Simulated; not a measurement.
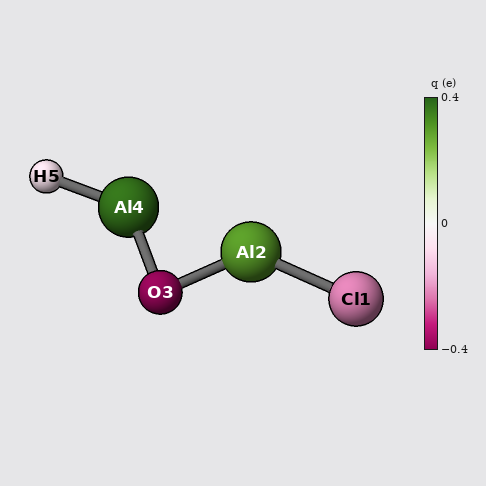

Atoms are coloured by their Mulliken charges. Computed geometry: PBE0-D4/def2-TZVP optimisation. No frequency run is at hand to confirm it as a minimum. Level of theory: RKS PBE0-D4/def2-TZVP.

List the Mulliken charges.

```json
{"atom": "Cl1", "value (e)": "−0.22"}
{"atom": "Al2", "value (e)": "0.30"}
{"atom": "O3", "value (e)": "−0.38"}
{"atom": "Al4", "value (e)": "0.37"}
{"atom": "H5", "value (e)": "−0.06"}
```

Mulliken values depend strongly on the basis set and can even reverse the polarity of a bond.

Time and hardware: the PBE0-D4/def2-TZVP relaxation behind this (5 atoms in its input) took 26 s on 2 threads of Arm Neoverse V1. The host was shared, and the program was a development build.
